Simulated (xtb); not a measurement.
Run report: C₂H₆O₂Si₂, geometry relaxation (part 1 of 4)

System: C₂H₆O₂Si₂, SMILES O[SiH2]C#C[SiH2]O.
Method: GFN2-xTB (xtb 6.7.1).

The geometry comes from this level: PBE0-D4/def2-TZVP.

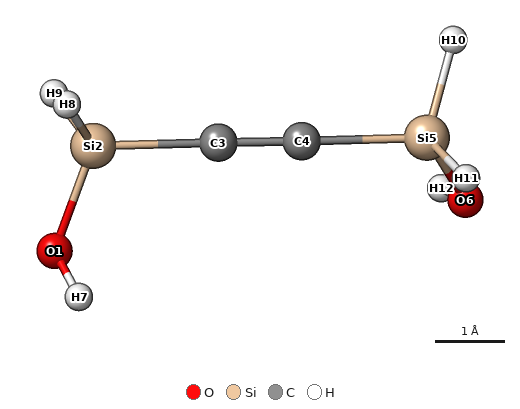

Fig. 1: The structure as given in the input (ball-and-stick view, seen at a tilt; atoms are numbered from 1 in the order of the input). Bond lengths as drawn: C–C 1.22 Å, C–Si 1.83 Å, H–O 0.96 Å, H–Si 1.48 Å and O–Si 1.64 Å.

The input (geom.xyz)
```
12
C2H6O2Si2
O      2.827800     1.577000     0.554700
Si     2.389100    -0.003200     0.605800
C      0.603900    -0.208700     0.254600
C     -0.586600    -0.334300     0.042700
Si    -2.371800    -0.541700    -0.307400
O     -2.831000     0.348900    -1.606600
H      2.334400     2.197600     1.092800
H      2.636700    -0.611100     1.937400
H      3.183500    -0.683100    -0.438300
H     -2.602500    -1.993800    -0.513100
H     -3.164700    -0.040200     0.834300
H     -2.341900     0.237400    -2.423000
```

File xcontrol
```
$chrg 0
$spin 0
$end
```

Command:
```bash
xtb geom.xyz --ohess vtight --input xcontrol > xtb.out 2> xtb.err
```

Log
```
* xtb version 6.7.1
   ID    Z sym.   atoms
    1    8 O      1, 6
    2   14 Si     2, 5
    3    6 C      3, 4
    4    1 H      7-12

           -------------------------------------------------
          |                Calculation Setup                |
           -------------------------------------------------

          program call               : xtb geom.xyz --ohess vtight --input xcontrol
          coordinate file            : geom.xyz
          omp threads                :                     1

           -------------------------------------------------
          |                 G F N 2 - x T B                 |
           -------------------------------------------------

      * Hamiltonian:
        H0-scaling (s, p, d)           1.850000    2.230000    2.230000
        zeta-weighting                 0.500000
      * Dispersion:
        s8                             2.700000
        a1                             0.520000
        a2                             5.000000
        s9                             5.000000
      * Repulsion:
        kExp                           1.500000    1.000000
        rExp                           1.000000
      * Coulomb:
        alpha                          2.000000
        third order                    shell-resolved
        anisotropic                    true
        a3                             3.000000
        a5                             4.000000
        cn-shift                       1.200000
        cn-exp                         4.000000
        max-rad                        5.000000

          ...................................................
          :                      SETUP                      :
          :.................................................:
          :  # basis functions                  42          :
          :  # atomic orbitals                  40          :
          :  # shells                           20          :
          :  # electrons                        34          :
          :  max. iterations                   250          :
          :  Hamiltonian                  GFN2-xTB          :
          :  restarted?                      false          :
          :  GBSA solvation                  false          :
          :  PC potential                    false          :
          :  electronic temp.          300.0000000     K    :
          :  accuracy                    1.0000000          :
          :  -> integral cutoff          0.2500000E+02      :
          :  -> integral neglect         0.1000000E-07      :
          :  -> SCF convergence          0.1000000E-05 Eh   :
          :  -> wf. convergence          0.1000000E-03 e    :
          :  Broyden damping             0.4000000          :
          :  net charge                          0          :
          :  unpaired electrons                  0          :
          ...................................................

 iter      E             dE          RMSdq      gap      omega  full diag
   1    -19.1122436 -0.191122E+02  0.820E+00    4.86       0.0  T
   2    -19.1810626 -0.688189E-01  0.442E+00    4.59       1.0  T
   3    -19.1832052 -0.214261E-02  0.219E+00    4.61       1.0  T
   4    -19.1885456 -0.534045E-02  0.108E+00    4.60       1.0  T
   5    -19.1873972  0.114841E-02  0.466E-01    4.61       1.0  T
   6    -19.1888824 -0.148514E-02  0.109E-01    4.59       1.0  T
   7    -19.1888647  0.176357E-04  0.690E-02    4.59       1.0  T
   8    -19.1888844 -0.196593E-04  0.194E-02    4.59       1.5  T
   9    -19.1888856 -0.122218E-05  0.859E-03    4.59       3.4  T
  10    -19.1888862 -0.601551E-06  0.201E-03    4.59      14.4  T
  11    -19.1888862 -0.110459E-07  0.608E-04    4.59      47.5  T
  12    -19.1888862  0.170861E-09  0.423E-04    4.59      68.3  T

   *** convergence criteria satisfied after 12 iterations ***

         #    Occupation            Energy/Eh            Energy/eV
      -------------------------------------------------------------
         1        2.0000           -0.7527849             -20.4843
       ...           ...                  ...                  ...
        11        2.0000           -0.4752170             -12.9313
        12        2.0000           -0.4456764             -12.1275
        13        2.0000           -0.4261870             -11.5971
        14        2.0000           -0.4205267             -11.4431
        15        2.0000           -0.4091431             -11.1333
        16        2.0000           -0.4026194             -10.9558
        17        2.0000           -0.3982076             -10.8358 (HOMO)
        18                         -0.2293898              -6.2420 (LUMO)
        19                         -0.2232099              -6.0739
        20                         -0.1580698              -4.3013
        21                         -0.1458983              -3.9701
        22                         -0.1355996              -3.6899
       ...                                ...                  ...
        40                          1.2610837              34.3158
      -------------------------------------------------------------
                  HL-Gap            0.1688178 Eh            4.5938 eV
             Fermi-level           -0.3137987 Eh           -8.5389 eV

 SCC (total)                   0 d,  0 h,  0 min,  0.007 sec
 SCC setup                      ...        0 min,  0.000 sec (  1.181%)
 Dispersion                     ...        0 min,  0.000 sec (  0.875%)
 classical contributions        ...        0 min,  0.000 sec (  0.280%)
 integral evaluation            ...        0 min,  0.001 sec ( 15.326%)
 iterations                     ...        0 min,  0.004 sec ( 54.506%)
 molecular gradient             ...        0 min,  0.002 sec ( 26.720%)
 printout                       ...        0 min,  0.000 sec (  0.898%)

         :::::::::::::::::::::::::::::::::::::::::::::::::::::
         ::                     SUMMARY                     ::
         :::::::::::::::::::::::::::::::::::::::::::::::::::::
         :: total energy             -18.959482049660 Eh    ::
         :: gradient norm              0.041971974448 Eh/a0 ::
         :: HOMO-LUMO gap              4.593765729666 eV    ::
         ::.................................................::
         :: SCC energy               -19.188882538862 Eh    ::
         :: -> isotropic ES            0.074335753072 Eh    ::
         :: -> anisotropic ES          0.003275332350 Eh    ::
         :: -> anisotropic XC          0.008377941805 Eh    ::
         :: -> dispersion             -0.007473250005 Eh    ::
         :: repulsion energy           0.229400489202 Eh    ::
         :: add. restraining           0.000000000000 Eh    ::
         :: total charge              -0.000000000000 e     ::
         :::::::::::::::::::::::::::::::::::::::::::::::::::::

      -----------------------------------------------------------
     |                   =====================                   |
     |                        A N C O P T                        |
     |                   =====================                   |
     |               Approximate Normal Coordinate               |
     |                Rational Function Optimizer                |
      -----------------------------------------------------------
      -----------------------------------------------------------
     |                   =====================                   |
     |                        A N C O P T                        |
     |                   =====================                   |
     |               Approximate Normal Coordinate               |
     |                Rational Function Optimizer                |
      -----------------------------------------------------------

          ...................................................
          :                      SETUP                      :
          :.................................................:
          :   optimization level         verytight          :
          :   max. optcycles                   240          :
          :   ANC micro-cycles                  20          :
          :   degrees of freedom                30          :
          :.................................................:
          :   RF solver                   davidson          :
          :   write xtbopt.log                true          :
          :   linear?                        false          :
          :   energy convergence         0.1000000E-06 Eh   :
          :   grad. convergence          0.2000000E-03 Eh/α :
          :   maxmium RF displ.          1.0000000          :
          :   Hlow (freq-cutoff)         0.1000000E-01      :
          :   Hmax (freq-cutoff)         5.0000000          :
          :   S6 in model hess.         20.0000000          :
          ...................................................

generating ANC from exact Hessian ...
Using Lindh-Hessian (1995)
 Shifting diagonal of input Hessian by    1.0319073866126320E-002
 Lowest  eigenvalues of input Hessian
    0.010000    0.000000    0.010141    0.000000    0.000000    0.000000
    0.000000    0.000000    0.010599    0.014995    0.020984    0.024910
    0.031041    0.032161    0.036232    0.039880    0.040853    0.046501
 Highest eigenvalues
    0.780277    1.145735    1.164359    1.692771    1.709009    2.280443

........................................................................
.............................. CYCLE    1 ..............................
........................................................................

 iter      E             dE          RMSdq      gap      omega  full diag
   1    -19.1888862 -0.191889E+02  0.800E-05    4.59       0.0  T
   2    -19.1888862 -0.249401E-10  0.454E-05    4.59     636.5  T
   3    -19.1888862 -0.563816E-11  0.206E-05    4.59    1400.0  T
     SCC iter.                  ...        0 min,  0.002 sec
     gradient                   ...        0 min,  0.002 sec
 * total energy  :   -18.9594821 Eh     change       -0.1003936E-08 Eh
   gradient norm :     0.0419719 Eh/α   predicted     0.0000000E+00 (-100.00%)
   displ. norm   :     0.1758082 α      lambda       -0.2887297E-02
   maximum displ.:     0.1429583 α      in ANC's #12, #8, #10, ...

........................................................................
.............................. CYCLE    2 ..............................
........................................................................

 iter      E             dE          RMSdq      gap      omega  full diag
   1    -19.1960617 -0.191961E+02  0.531E-01    4.65       0.0  T
   2    -19.1960902 -0.284853E-04  0.390E-01    4.65       1.0  T
   3    -19.1960909 -0.656468E-06  0.735E-02    4.65       1.0  T
   4    -19.1960948 -0.393951E-05  0.303E-02    4.65       1.0  T
   5    -19.1960972 -0.241229E-05  0.135E-02    4.65       2.1  T
   6    -19.1960973 -0.695368E-07  0.441E-03    4.65       6.5  T
   7    -19.1960971  0.185954E-06  0.431E-03    4.65       6.7  T
   8    -19.1960973 -0.227543E-06  0.930E-04    4.65      31.0  T
   9    -19.1960973 -0.118437E-09  0.112E-04    4.65     257.8  T
     SCC iter.                  ...        0 min,  0.003 sec
     gradient                   ...        0 min,  0.002 sec
 * total energy  :   -18.9613893 Eh     change       -0.1907222E-02 Eh
   gradient norm :     0.0130786 Eh/α   predicted    -0.1488271E-02 ( -21.97%)
   displ. norm   :     0.1299299 α      lambda       -0.6995662E-03
   maximum displ.:     0.0669426 α      in ANC's #6, #10, #12, ...

........................................................................
.............................. CYCLE    3 ..............................
........................................................................

 iter      E             dE          RMSdq      gap      omega  full diag
   1    -19.1976353 -0.191976E+02  0.307E-01    4.65       0.0  T
   2    -19.1976441 -0.884082E-05  0.236E-01    4.65       1.0  T
   3    -19.1976453 -0.122026E-05  0.278E-02    4.65       1.0  T
   4    -19.1976461 -0.765727E-06  0.151E-02    4.65       1.9  T
   5    -19.1976464 -0.315146E-06  0.681E-03    4.65       4.2  T
   6    -19.1976464 -0.374526E-07  0.216E-03    4.65      13.4  T
   7    -19.1976464  0.812868E-09  0.873E-04    4.65      33.1  T
   8    -19.1976464 -0.514638E-08  0.509E-04    4.65      56.7  T
     SCC iter.                  ...        0 min,  0.003 sec
     gradient                   ...        0 min,  0.002 sec
 * total energy  :   -18.9618116 Eh     change       -0.4223201E-03 Eh
   gradient norm :     0.0050742 Eh/α   predicted    -0.3556871E-03 ( -15.78%)
   displ. norm   :     0.0703840 α      lambda       -0.1294271E-03
   maximum displ.:     0.0429614 α      in ANC's #10, #1, #6, ...

........................................................................
.............................. CYCLE    4 ..............................
........................................................................

 iter      E             dE          RMSdq      gap      omega  full diag
   1    -19.1977845 -0.191978E+02  0.122E-01    4.64       0.0  T
   2    -19.1977852 -0.672470E-06  0.854E-02    4.64       1.0  T
   3    -19.1977855 -0.316337E-06  0.104E-02    4.64       2.8  T
   4    -19.1977855 -0.161174E-07  0.402E-03    4.64       7.2  T
   5    -19.1977855 -0.180620E-07  0.209E-03    4.64      13.8  T
   6    -19.1977855 -0.186720E-08  0.488E-04    4.64      59.2  T
   7    -19.1977855  0.937426E-09  0.387E-04    4.64      74.6  T
     SCC iter.                  ...        0 min,  0.002 sec
     gradient                   ...        0 min,  0.002 sec
 * total energy  :   -18.9619067 Eh     change       -0.9509803E-04 Eh
   gradient norm :     0.0040958 Eh/α   predicted    -0.6503489E-04 ( -31.61%)
   displ. norm   :     0.0726832 α      lambda       -0.1054101E-03
   maximum displ.:     0.0446394 α      in ANC's #10, #1, #5, ...

........................................................................
.............................. CYCLE    5 ..............................
........................................................................

 iter      E             dE          RMSdq      gap      omega  full diag
   1    -19.1977055 -0.191977E+02  0.845E-02    4.63       0.0  T
   2    -19.1977060 -0.489687E-06  0.544E-02    4.63       1.0  T
   3    -19.1977062 -0.184122E-06  0.886E-03    4.63       3.3  T
   4    -19.1977062 -0.400175E-07  0.436E-03    4.63       6.6  T
   5    -19.1977062 -0.145904E-07  0.146E-03    4.63      19.8  T
   6    -19.1977062  0.249958E-08  0.884E-04    4.63      32.7  T
   7    -19.1977062 -0.835430E-08  0.274E-04    4.63     105.2  T
     SCC iter.                  ...        0 min,  0.002 sec
     gradient                   ...        0 min,  0.002 sec
 * total energy  :   -18.9619750 Eh     change       -0.6835016E-04 Eh
   gradient norm :     0.0025739 Eh/α   predicted    -0.5298450E-04 ( -22.48%)
   displ. norm   :     0.0310512 α      lambda       -0.3506861E-04
   maximum displ.:     0.0140286 α      in ANC's #19, #5, #1, ...

........................................................................
.............................. CYCLE    6 ..............................
........................................................................

 iter      E             dE          RMSdq      gap      omega  full diag
   1    -19.1979713 -0.191980E+02  0.355E-02    4.63       0.0  T
   2    -19.1979715 -0.257679E-06  0.275E-02    4.63       1.1  T
   3    -19.1979716 -0.550610E-07  0.622E-03    4.63       4.6  T
   4    -19.1979716 -0.376729E-08  0.219E-03    4.63      13.2  T
   5    -19.1979716  0.837164E-08  0.103E-03    4.63      28.1  T
   6    -19.1979716 -0.908554E-08  0.402E-04    4.63      71.8  T
   7    -19.1979716 -0.836089E-09  0.129E-04    4.63     224.0  T
     SCC iter.                  ...        0 min,  0.002 sec
     gradient                   ...        0 min,  0.002 sec
 * total energy  :   -18.9619985 Eh     change       -0.2345014E-04 Eh
   gradient norm :     0.0012885 Eh/α   predicted    -0.1755178E-04 ( -25.15%)
   displ. norm   :     0.0268279 α      lambda       -0.1182046E-04
   maximum displ.:     0.0144461 α      in ANC's #6, #12, #19, ...

........................................................................
.............................. CYCLE    7 ..............................
........................................................................
```

Run time: the xtb run behind this (12 atoms in its input) took 0.54 s of wall time on one thread of AMD EPYC 9R14 (Zen 4). The host was shared with other jobs.
